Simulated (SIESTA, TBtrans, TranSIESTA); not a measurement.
# 7 atomic layers of Ge(001), Ge-terminated, between Pt(100) leads (relaxed at zero bias, lead layers held): electron transport, part 3 of 4

Which level of theory is enough for the transmission of 7 atomic layers of Ge(001), Ge-terminated, between Pt(100) leads (relaxed at zero bias, lead layers held)? The current runs along the third cell vector; the first and last atoms are layers of the leads.

SIESTA 5.4.2, TranSIESTA 5.4.2 and TBtrans 5.4.2; PBE, numerical atomic orbitals (DZP), PseudoDojo norm-conserving files converted to PSML; other levels are named step by step (the session's first sound run).

So far, transmission at the energy nearest the Fermi level, one spin: step 5 (T(E) at 0 V) 0.357. Also channels at the energy nearest the Fermi level, one spin: step 5 4.12.

## (6) The junction at zero bias, case periodic cell

This step: PBE, numerical atomic orbitals (DZP), PseudoDojo norm-conserving files converted to PSML; periodic run of the junction (SIESTA 5.4.2).

Changed here: periodic cell. A periodic run needs no contour and no self-energies in its cycle; at zero bias it agrees with the open one where the leads screen well.

DEV.fdf

```
SystemLabel DEV
NumberOfAtoms 33
NumberOfSpecies 2
%block ChemicalSpeciesLabel
  1 78 Pt
  2 32 Ge
%endblock ChemicalSpeciesLabel
LatticeConstant 1.0 Ang
%block LatticeVectors
  3.970000 0.000000 0.000000
  0.000000 3.970000 0.000000
  0.000000 0.000000 36.137542
%endblock LatticeVectors
AtomicCoordinatesFormat Ang
%block AtomicCoordinatesAndAtomicSpecies
  0.000000 0.000000 0.992500 1
  1.985000 1.985000 0.992500 1
  1.985000 0.000000 2.977500 1
  0.000000 1.985000 2.977500 1
  0.000000 0.000000 4.962500 1
  1.985000 1.985000 4.962500 1
  1.985000 0.000000 6.947500 1
  0.000000 1.985000 6.947500 1
  0.000000 -0.000000 8.931883 1
  1.985000 1.985000 8.908523 1
  1.985000 0.000000 10.859927 1
  -0.000000 1.985000 10.994903 1
  -0.000000 0.000000 12.531996 2
  1.985000 0.000000 14.154321 2
  1.985000 1.985000 15.609404 2
  0.000000 1.985000 17.076388 2
  -0.000000 0.000000 18.543754 2
  1.985000 0.000000 19.999894 2
  1.985000 1.985000 21.621156 2
  1.985000 0.000000 23.294301 1
  -0.000000 1.985000 23.158538 1
  -0.000000 -0.000000 25.250495 1
  1.985000 1.985000 25.224320 1
  1.985000 -0.000000 27.202229 1
  -0.000000 1.985000 27.228468 1
  0.000000 0.000000 29.190042 1
  1.985000 1.985000 29.190042 1
  1.985000 0.000000 31.175042 1
  0.000000 1.985000 31.175042 1
  0.000000 0.000000 33.160042 1
  1.985000 1.985000 33.160042 1
  1.985000 0.000000 35.145042 1
  0.000000 1.985000 35.145042 1
%endblock AtomicCoordinatesAndAtomicSpecies
XC.Functional GGA
XC.Authors PBE
PAO.BasisSize DZP
PAO.EnergyShift 0.01 Ry
PAO.SplitNorm 0.15
Mesh.Cutoff 300 Ry
ElectronicTemperature 300 K
Spin non-polarized
MaxSCFIterations 200
SCF.MustConverge true
SCF.DM.Tolerance 0.0001
SCF.H.Tolerance 0.001 eV
SCF.Mixer.Method Pulay
SCF.Mixer.Weight 0.05
SCF.Mixer.History 10
WriteMullikenPop 1
%block kgrid.MonkhorstPack
  8 0 0 0.0
  0 8 0 0.0
  0 0 2 0.0
%endblock kgrid.MonkhorstPack
%block TS.Elecs
  Left
  Right
%endblock TS.Elecs
%block TS.Elec.Left
  HS ELEC.TSHS
  DM-init bulk
  chemical-potential Left
  semi-inf-direction -A3
  electrode-position 1
  bulk true
  Eta 0.0001 eV
  Out-of-core true
  tbt.Out-of-core false
%endblock TS.Elec.Left
%block TS.Elec.Right
  HS ELEC.TSHS
  DM-init bulk
  chemical-potential Right
  semi-inf-direction +A3
  electrode-position end -1
  bulk true
  Eta 0.0001 eV
  Out-of-core true
  tbt.Out-of-core false
%endblock TS.Elec.Right
%block TS.ChemPots
  Left
  Right
%endblock TS.ChemPots
%block TS.ChemPot.Left
  mu V/2
  contour.eq
    begin
      C-Left
      T-Left
    end
%endblock TS.ChemPot.Left
%block TS.Contour.C-Left
  part circle
  from -120.0 eV + V/2 to -10 kT + V/2
  points 40
  method g-legendre
%endblock TS.Contour.C-Left
%block TS.Contour.T-Left
  part tail
  from prev to inf
  points 10
  method g-fermi
%endblock TS.Contour.T-Left
%block TS.ChemPot.Right
  mu -V/2
  contour.eq
    begin
      C-Right
      T-Right
    end
%endblock TS.ChemPot.Right
%block TS.Contour.C-Right
  part circle
  from -120.0 eV - V/2 to -10 kT - V/2
  points 40
  method g-legendre
%endblock TS.Contour.C-Right
%block TS.Contour.T-Right
  part tail
  from prev to inf
  points 10
  method g-fermi
%endblock TS.Contour.T-Right
TS.Elecs.Neglect.Principal true
TS.Contours.Eq.Pole 2.5 eV
%block TS.Contours.nEq
  neq
%endblock TS.Contours.nEq
%block TS.Contour.nEq.neq
  part line
  from -|V|/2 - 5 kT to |V|/2 + 5 kT
  delta 0.02 eV
  method mid-rule
%endblock TS.Contour.nEq.neq
Diag.ParallelOverK true
SaveElectrostaticPotential true
DM.UseSaveDM true
SolutionMethod diagon
TS.HS.Save true
```

On the command line:

```
> OMP_NUM_THREADS=1 mpirun -n 4 siesta DEV.fdf > periodic.scf0.out
```

Log:

```text
[...]
initatomlists: Number of atoms, orbitals, and projectors:     33   620   958
siesta: k-grid: Number of k-points = 77
Attempting to read DM from file... Failed...
InitMesh: MESH = 48 x 48 x 384 = 884736
[...]
iscf     Eharris(eV)        E_KS(eV)     FreeEng(eV)     dDmax    Ef(eV) dHmax(eV)
[...]
scf:   28  -109370.525493  -109370.525514  -109370.634628  0.000185 -2.598391  0.003531
   scf:   29  -109370.525495  -109370.525505  -109370.634629  0.000084 -2.598517  0.002521
   scf:   30  -109370.525498  -109370.525502  -109370.634629  0.000031 -2.598557  0.001335
   scf:   31  -109370.525494  -109370.525498  -109370.634630  0.000039 -2.598599  0.000700
[...]
SCF Convergence by DM+H criterion
max |DM_out - DM_in|         :     0.0000391049
max |H_out - H_in|      (eV) :     0.0007002823
SCF cycle converged after 31 iterations
siesta:         Total = -109370.525498
siesta:         Fermi =      -2.598599
Job completed
```

Wall time 11 min (4 MPI ranks of Arm Neoverse V1, shared host); peak memory 1.4 GiB.

Counted from each run's Fermi level, the end layer's on-site energies lie 0.0037 eV from those of the bulk electrode, a small step on average.

## (7) Transmission at zero bias, case periodic cell

This step: PBE, numerical atomic orbitals (DZP), PseudoDojo norm-conserving files converted to PSML; Hamiltonian of the periodic cell between leads' self-energies (TBtrans 5.4.2).

TBT.fdf

```
TS.Voltage 0 eV
TBT.HS DEV.TSHS
%block TBT.k
  14 0 0 0.0
  0 14 0 0.0
  0 0 1 0.0
%endblock TBT.k
%block TBT.Contour.line
  from -0.62 eV to 0.62 eV
  delta 0.04 eV
  method mid-rule
%endblock TBT.Contour.line
TBT.T.Bulk true
TBT.DOS.Gf true
TBT.T.Eig 0
TBT.Elecs.Eta 0.0001 eV
%include DEV.fdf
```

On the command line:

```
> OMP_NUM_THREADS=1 mpirun -n 4 tbtrans TBT.fdf > periodic.tbt0.out
```

Log:

```text
[set-up: chosen lines alone; mixer, timer, moment and ruler lines and repeats of a warning are left out throughout]
                           *  WELCOME TO TBtrans  *
reinit: Reading from file TBT.fdf
reinit: System Label: DEV
tbt: Number of transport k-points = 100
tbt: Electronic temperature (reference)             =  300.0000 K
tbt: No applied bias
tbt:           >> Electrodes <<
tbt: >> Left
tbt:   Chemical shift                               =    0.000000 eV
tbt:   Electronic temperature                       =  300.000000 K
[...]
tbt:   Electronic temperature                       =  300.000000 K
tbt:   Electrode self-energy imaginary Eta          =  0.1000E-03 eV
ts:              >> TBtrans contour <<
 Left principal cell is perfect!
 Right principal cell is perfect!
Region (17): [A]-device
  [ 9 -- 25 ]
  [ 1 -- 8 ]
  [ 9 -- 14 ]
  [ 26 -- 33 ]
  [ 19 -- 25 ]
Region (4): [TRI] device region
tbt: [memory] sum of electrode and sparse: 13.895 MB
tbt: Estimated file size of DEV.TBT.nc: 7.377 MB
[...]
Currents (ensure entire Fermi function window):
Left -> Right, V [V] / I [A]:  0.00000     V /  0.00000     A
Left -> Right, V [V] / P [W]:  0.00000     V /  0.00000     W
```

Wall time 5.7 min (4 MPI ranks); peak memory 0.24 GiB.

One spin. The transmission by energy, zero at the Fermi level:

```
energy (eV)  transmission
     -0.600         0.425
     -0.520         0.505
     -0.440         0.460
     -0.400         0.486
     -0.320         0.522
     -0.240         0.474
     -0.160         0.445
     -0.120         0.420
     -0.040         0.355
      0.000         0.357
      0.040         0.347
      0.120         0.337
      0.160         0.331
      0.240         0.301
      0.320         0.280
      0.400         0.256
      0.440         0.258
      0.520         0.267
      0.600         0.267
```

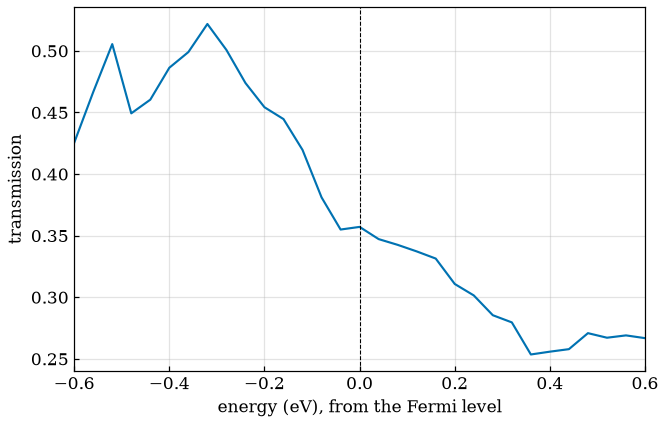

Transmission against energy.

The conductance is 0.356 G0, within 0.5 % of that of the case PBE, DZP. Per area that is a resistance of 0.00571 Ω µm², or 5.22 fΩ m² once the contact resistance of the lead's 4.101 channels (thermal mean) is taken off.

## (8) Self-consistent junction, 0 V, case basis SZP, periodic cell

This step: PBE, numerical atomic orbitals (SZP), PseudoDojo norm-conserving files converted to PSML; periodic run of the junction (SIESTA 5.4.2).

Changed here: basis SZP, periodic cell. A smaller basis is cheaper as a rule and a larger one more complete; the conductance shows what that is worth. The electrode was run again at this level first.

Changes to DEV.fdf since step 6:

```diff
@@ -51,3 +51,3 @@
 XC.Authors PBE
-PAO.BasisSize DZP
+PAO.BasisSize SZP
 PAO.EnergyShift 0.01 Ry
```

On the command line:

```
> OMP_NUM_THREADS=1 mpirun -n 4 siesta DEV.fdf > szp.scf0.out
```

Log:

```text
[...]
initatomlists: Number of atoms, orbitals, and projectors:     33   436   958
siesta: k-grid: Number of k-points = 77
Attempting to read DM from file... Failed...
InitMesh: MESH = 48 x 48 x 384 = 884736
[...]
iscf     Eharris(eV)        E_KS(eV)     FreeEng(eV)     dDmax    Ef(eV) dHmax(eV)
[...]
scf:   30  -109364.161972  -109364.161980  -109364.272028  0.000085 -2.687901  0.006466
   scf:   31  -109364.161969  -109364.161975  -109364.272030  0.000109 -2.687980  0.003573
   scf:   32  -109364.161971  -109364.161973  -109364.272031  0.000068 -2.687960  0.001014
   scf:   33  -109364.161971  -109364.161972  -109364.272031  0.000017 -2.687975  0.000535
[...]
SCF Convergence by DM+H criterion
max |DM_out - DM_in|         :     0.0000174004
max |H_out - H_in|      (eV) :     0.0005354528
SCF cycle converged after 33 iterations
siesta:         Total = -109364.161972
siesta:         Fermi =      -2.687975
Job completed
```

Wall time 5 min (4 MPI ranks); peak memory 1.2 GiB.

Counted from each run's Fermi level, the end layer's on-site energies lie 0.0051 eV from those of the bulk electrode, a small step on average. The largest force on an atom between the electrode layers is 0.42 eV/Å.

## (9) T(E) at 0 V, case basis SZP, periodic cell

This step: PBE, numerical atomic orbitals (SZP), PseudoDojo norm-conserving files converted to PSML; Hamiltonian of the periodic cell between leads' self-energies (TBtrans 5.4.2).

TBT.fdf is that of step 7.

On the command line:

```
> OMP_NUM_THREADS=1 mpirun -n 4 tbtrans TBT.fdf > szp.tbt0.out
```

Log:

```text
[set-up: chosen lines alone; mixer, timer, moment and ruler lines and repeats of a warning are left out throughout]
                           *  WELCOME TO TBtrans  *
reinit: Reading from file TBT.fdf
reinit: System Label: DEV
tbt: Number of transport k-points = 100
tbt: Electronic temperature (reference)             =  300.0000 K
tbt: No applied bias
tbt:           >> Electrodes <<
tbt: >> Left
tbt:   Chemical shift                               =    0.000000 eV
tbt:   Electronic temperature                       =  300.000000 K
[...]
tbt:   Electronic temperature                       =  300.000000 K
tbt:   Electrode self-energy imaginary Eta          =  0.1000E-03 eV
ts:              >> TBtrans contour <<
 Left principal cell is perfect!
 Right principal cell is perfect!
Region (17): [A]-device
  [ 9 -- 25 ]
  [ 1 -- 8 ]
  [ 9 -- 14 ]
  [ 26 -- 33 ]
  [ 19 -- 25 ]
Region (4): [TRI] device region
tbt: [memory] sum of electrode and sparse: 8.551 MB
tbt: Estimated file size of DEV.TBT.nc: 5.200 MB
[...]
Currents (ensure entire Fermi function window):
Left -> Right, V [V] / I [A]:  0.00000     V /  0.00000     A
Left -> Right, V [V] / P [W]:  0.00000     V /  0.00000     W
```

It took 1.9 min on 4 MPI ranks; peak memory 0.21 GiB.

One spin. The transmission by energy, zero at the Fermi level:

```
energy (eV)  transmission
     -0.600         0.424
     -0.520         0.509
     -0.440         0.443
     -0.400         0.476
     -0.320         0.508
     -0.240         0.456
     -0.160         0.436
     -0.120         0.410
     -0.040         0.345
      0.000         0.345
      0.040         0.335
      0.120         0.327
      0.160         0.318
      0.240         0.295
      0.320         0.268
      0.400         0.243
      0.440         0.249
      0.520         0.271
      0.600         0.249
```

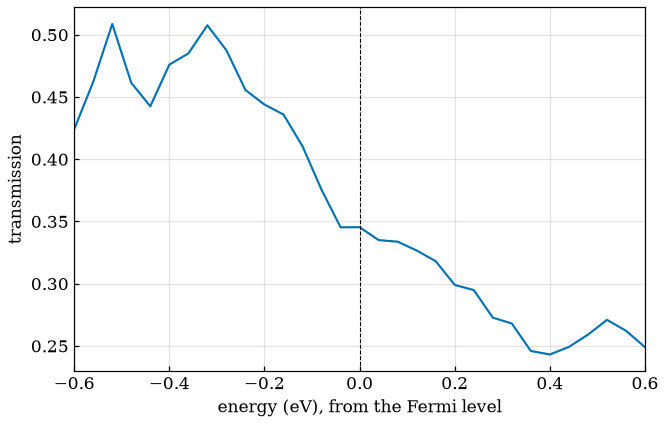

Transmission against energy.

The conductance is 0.345 G0, 3.0 % under that of the case PBE, DZP. Per area that is a resistance of 0.00589 Ω µm², or 5.39 fΩ m² once the contact resistance of the lead's 4.110 channels (thermal mean) is taken off.

## (10) Self-consistent junction, 0 V, case functional LDA, periodic cell

This step: LDA, numerical atomic orbitals (DZP), PseudoDojo norm-conserving files converted to PSML; periodic run of the junction (SIESTA 5.4.2).

Changed here: functional LDA, periodic cell. The functional moves the levels of the channel against the Fermi level. The electrode was run again at this level first.

Changes to DEV.fdf since step 8:

```diff
@@ -49,5 +49,5 @@
 %endblock AtomicCoordinatesAndAtomicSpecies
-XC.Functional GGA
-XC.Authors PBE
-PAO.BasisSize SZP
+XC.Functional LDA
+XC.Authors PW92
+PAO.BasisSize DZP
 PAO.EnergyShift 0.01 Ry
```

On the command line:

```
> OMP_NUM_THREADS=1 mpirun -n 4 siesta DEV.fdf > lda.scf0.out
```

Log:

```text
[...]
initatomlists: Number of atoms, orbitals, and projectors:     33   620   958
siesta: k-grid: Number of k-points = 77
Attempting to read DM from file... Failed...
InitMesh: MESH = 48 x 48 x 384 = 884736
[...]
iscf     Eharris(eV)        E_KS(eV)     FreeEng(eV)     dDmax    Ef(eV) dHmax(eV)
[...]
scf:   30  -109419.870506  -109419.870509  -109419.981523  0.000019 -2.928395  0.001002
   scf:   31  -109419.870506  -109419.870508  -109419.981523  0.000012 -2.928407  0.001062
   scf:   32  -109419.870507  -109419.870508  -109419.981523  0.000023 -2.928415  0.001240
   scf:   33  -109419.870505  -109419.870506  -109419.981523  0.000024 -2.928426  0.000645
[...]
SCF Convergence by DM+H criterion
max |DM_out - DM_in|         :     0.0000236917
max |H_out - H_in|      (eV) :     0.0006445012
SCF cycle converged after 33 iterations
siesta:         Total = -109419.870506
siesta:         Fermi =      -2.928426
Job completed
```

Wall time 12 min (4 MPI ranks); peak memory 1.4 GiB.

Counted from each run's Fermi level, the end layer's on-site energies lie 0.0038 eV from those of the bulk electrode, a small step on average. The largest force on an atom between the electrode layers is 0.36 eV/Å.

## (11) Transmission at zero bias, case functional LDA, periodic cell

This step: LDA, numerical atomic orbitals (DZP), PseudoDojo norm-conserving files converted to PSML; Hamiltonian of the periodic cell between leads' self-energies (TBtrans 5.4.2).

TBT.fdf is that of step 9.

On the command line:

```
> OMP_NUM_THREADS=1 mpirun -n 4 tbtrans TBT.fdf > lda.tbt0.out
```

Log:

```text
[set-up: chosen lines alone; mixer, timer, moment and ruler lines and repeats of a warning are left out throughout]
                           *  WELCOME TO TBtrans  *
reinit: Reading from file TBT.fdf
reinit: System Label: DEV
tbt: Number of transport k-points = 100
tbt: Electronic temperature (reference)             =  300.0000 K
tbt: No applied bias
tbt:           >> Electrodes <<
tbt: >> Left
tbt:   Chemical shift                               =    0.000000 eV
tbt:   Electronic temperature                       =  300.000000 K
[...]
tbt:   Electronic temperature                       =  300.000000 K
tbt:   Electrode self-energy imaginary Eta          =  0.1000E-03 eV
ts:              >> TBtrans contour <<
 Left principal cell is perfect!
 Right principal cell is perfect!
Region (17): [A]-device
  [ 9 -- 25 ]
  [ 1 -- 8 ]
  [ 9 -- 14 ]
  [ 26 -- 33 ]
  [ 19 -- 25 ]
Region (4): [TRI] device region
tbt: [memory] sum of electrode and sparse: 13.773 MB
tbt: Estimated file size of DEV.TBT.nc: 7.377 MB
[...]
Currents (ensure entire Fermi function window):
Left -> Right, V [V] / I [A]:  0.00000     V /  0.00000     A
Left -> Right, V [V] / P [W]:  0.00000     V /  0.00000     W
```

Wall time 5.9 min (4 MPI ranks); peak memory 0.23 GiB.

One spin. The transmission by energy, zero at the Fermi level:

```
energy (eV)  transmission
     -0.600         0.428
     -0.520         0.521
     -0.480         0.463
     -0.320         0.512
     -0.280         0.514
     -0.200         0.471
     -0.080         0.405
      0.000         0.365
      0.080         0.357
      0.200         0.327
      0.320         0.289
      0.480         0.278
      0.600         0.286
```

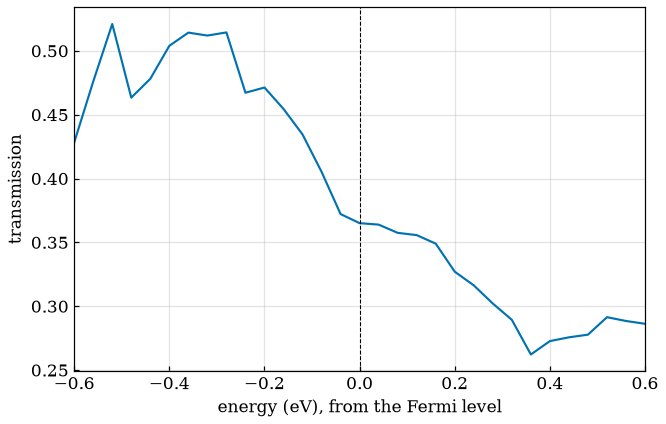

Transmission, plotted against energy.

The conductance is 0.370 G0, 3.9 % over that of the case PBE, DZP. Per area that is a resistance of 0.00550 Ω µm², or 5.01 fΩ m² once the contact resistance of the lead's 4.223 channels (thermal mean) is taken off.

## (12) The junction at zero bias

This step: PBE, numerical atomic orbitals (DZP), PseudoDojo norm-conserving files converted to PSML; periodic run of the junction (SIESTA 5.4.2).

 The transverse mesh named in this case acts in the transmission step alone.

Changes to DEV.fdf since step 10:

```diff
@@ -49,4 +49,4 @@
 %endblock AtomicCoordinatesAndAtomicSpecies
-XC.Functional LDA
-XC.Authors PW92
+XC.Functional GGA
+XC.Authors PBE
 PAO.BasisSize DZP
```

On the command line:

```
> OMP_NUM_THREADS=1 mpirun -n 4 siesta DEV.fdf > dense.scf0.out
```

Log:

```text
[...]
initatomlists: Number of atoms, orbitals, and projectors:     33   620   958
siesta: k-grid: Number of k-points = 77
Attempting to read DM from file... Failed...
InitMesh: MESH = 48 x 48 x 384 = 884736
[...]
iscf     Eharris(eV)        E_KS(eV)     FreeEng(eV)     dDmax    Ef(eV) dHmax(eV)
[...]
scf:   28  -109370.525493  -109370.525514  -109370.634628  0.000185 -2.598391  0.003531
   scf:   29  -109370.525495  -109370.525505  -109370.634629  0.000084 -2.598517  0.002521
   scf:   30  -109370.525498  -109370.525502  -109370.634629  0.000031 -2.598557  0.001335
   scf:   31  -109370.525494  -109370.525498  -109370.634630  0.000039 -2.598599  0.000700
[...]
SCF Convergence by DM+H criterion
max |DM_out - DM_in|         :     0.0000391049
max |H_out - H_in|      (eV) :     0.0007002823
SCF cycle converged after 31 iterations
siesta:         Total = -109370.525498
siesta:         Fermi =      -2.598599
Job completed
```

The job ended after 12 min (4 MPI ranks; peak memory 1.4 GiB).

Counted from each run's Fermi level, the end layer's on-site energies lie 0.0037 eV from those of the bulk electrode, a small step on average.

(Part 3 of 4 ends here.)

[Logs are printed without paths, hosts, clocks, repeated set-up lines and the standing remarks that a program may print on its own settings, such as how far it seeks lower states.]

[Hosts, paths, dates, database ids (printed as entryN), source tags and the programs' standing remarks are cut or masked in the printed files.]

[The hand estimate by Mott's formula is printed only where it lies within 25 % of the full integral.]
